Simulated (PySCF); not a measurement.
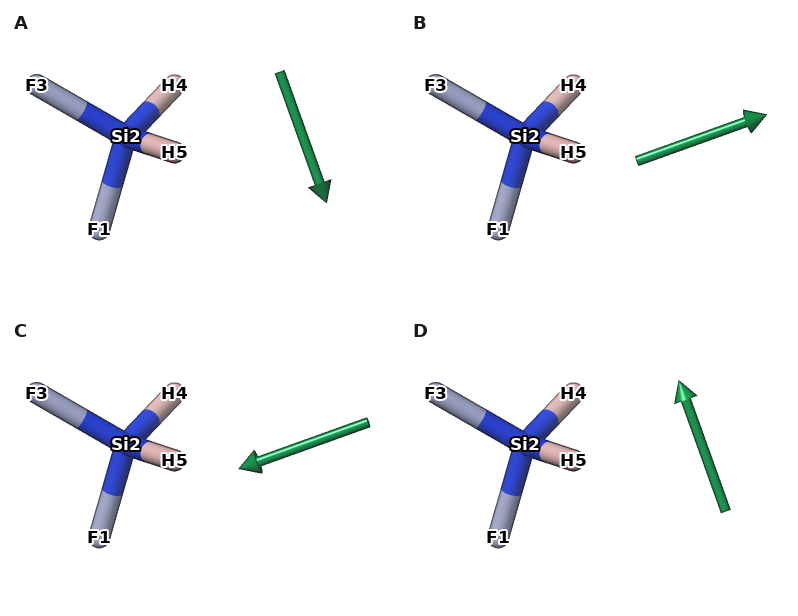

The same molecule four times, each with an arrow. The geometry was computed by an optimisation with PBE0-D3(BJ)/def2-SVP. No frequency run is at hand to confirm it as a minimum. Method: LDA/pcJ-1, gas phase (PySCF 2.14.0).

> Which arrow points along the dipole moment, from the negative to the positive end?

B. The dipole moment is 1.69 D; it points from the side of F1, F3 to the side of H4, H5 (the outermost atoms at the two ends).

The LDA/pcJ-1 indirect spin-spin coupling run behind this (5 atoms in its input) took 2.3 s (wall time) on one thread of Arm Neoverse V2, with a peak memory of 0.32 GiB. The host was shared with other jobs, which can slow a run.
